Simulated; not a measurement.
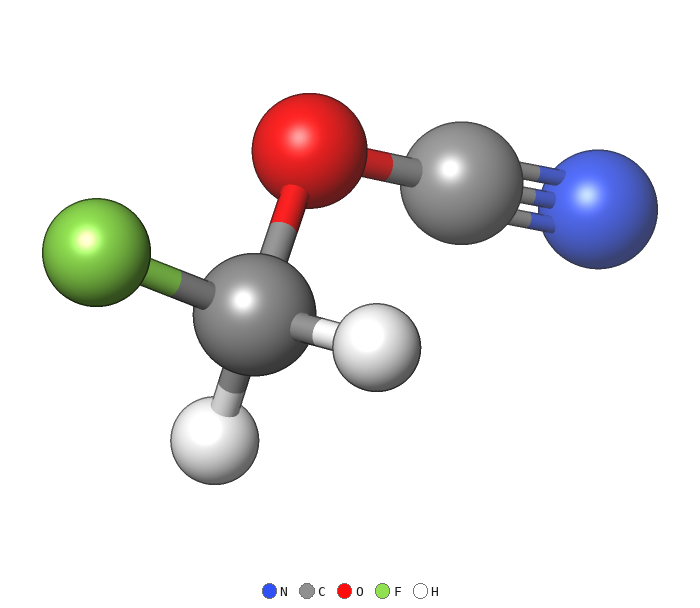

Rendered structure (ball-and-stick style).

Computed geometry: PBE0-D4/def2-TZVP optimisation.

**What is the molecular formula?**

C₂H₂FNO, 7 atoms: 2 carbon, 2 hydrogen, 1 fluorine, 1 nitrogen and 1 oxygen.

**Give a SMILES string for it.**

N#COCF

**Describe its rings.**

It has no ring.

The parts below concern this one geometry. Atoms keep their numbers from picture to picture.

**Shape**

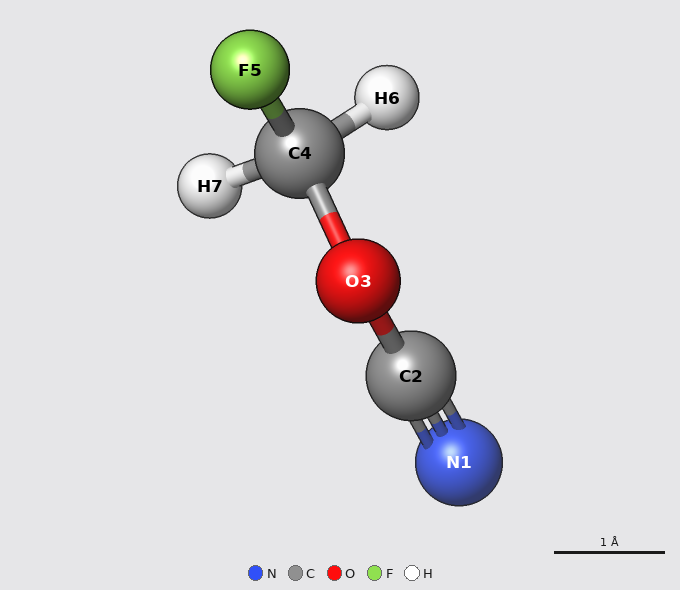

The atoms are numbered.

Which atoms are bonded, and how long are the bonds?

```json
{"bond": "N1–C2", "length (Å)": "1.154", "order": "triple"}
{"bond": "C2–O3", "length (Å)": "1.284", "order": "single"}
{"bond": "O3–C4", "length (Å)": "1.436", "order": "single"}
{"bond": "C4–F5", "length (Å)": "1.336", "order": "single"}
{"bond": "C4–H6", "length (Å)": "1.093", "order": "single"}
{"bond": "C4–H7", "length (Å)": "1.093", "order": "single"}
```

**Electronic properties**

Method: RKS PBE0-D4/def2-SVP.

Predict the main results.

- HOMO energy (Kohn–Sham orbital): −8.87 eV
- LUMO energy (Kohn–Sham orbital): 1.07 eV
- HOMO–LUMO gap: 9.94 eV
- dispersion correction: −8.0 kJ/mol

**Dipole moment**

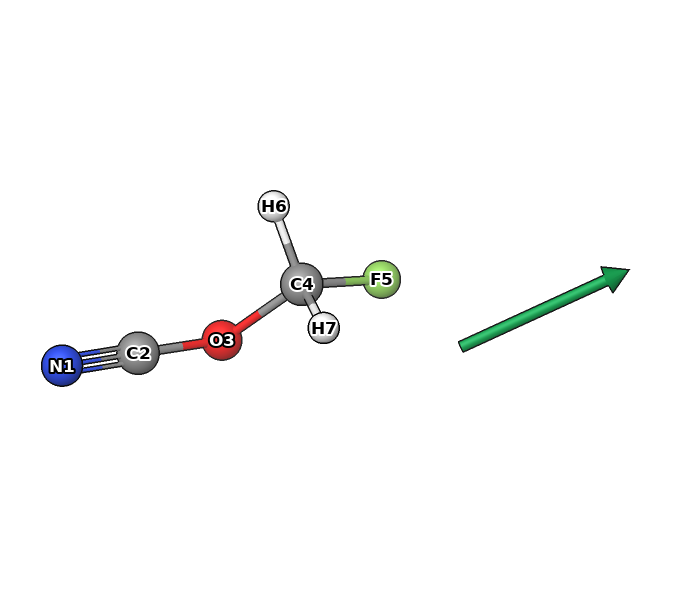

The arrow beside the molecule shows the direction of the dipole moment, from the negative to the positive end (its length means nothing). Level of theory: RKS r2SCAN-D4/def2-TZVPP.

**How large is the dipole moment?**

3.21 D; it points from the side of N1 to the side of F5 (the outermost atoms at the two ends).

**Vibrations**

Harmonic vibrations computed with RKS PBE0-D4/def2-TZVP at a stationary point of the same level.

**How many vibrational modes are there, and where do they lie?**

15 modes: 34, 179, 460, 527, 602, 981, 1155, 1179, 1207, 1267, 1454, 1529, 2394, 3065, 3140 cm⁻¹.

**Charges**

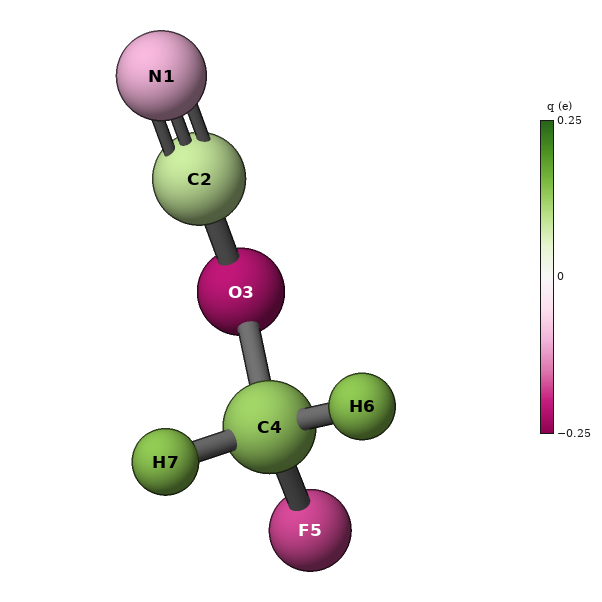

Atoms are coloured by their Mulliken charges. Method: RKS ωB97M-V/def2-TZVPP.

Give the Mulliken charges atom by atom.

| atom | value (e) |
| --- | --- |
| N1 | −0.10 |
| C2 | 0.09 |
| O3 | −0.21 |
| C4 | 0.12 |
| F5 | −0.18 |
| H6 | 0.14 |
| H7 | 0.14 |

Mulliken values depend strongly on the basis set and can even reverse the polarity of a bond.

Wall-clock times with 7 atoms in the input: PBE0-D4/def2-SVP single point, 0.85 s; r2SCAN-D4/def2-TZVPP single point, 4.1 s; wB97M-V/def2-TZVPP single point, 9 s; PBE0-D4/def2-TZVP relaxation, 21 s; PBE0-D4/def2-TZVP vibrational analysis, 82 s. They ran on 2 threads of Arm Neoverse V2. Launch command: `dft run in.yaml --threads 2 --pin off --events-out ev --progress --plain --max-ram 4352MiB`. The times give a sense of scale, and aren't a controlled comparison. The hosts were shared, so the times are rough. The program was a development build.
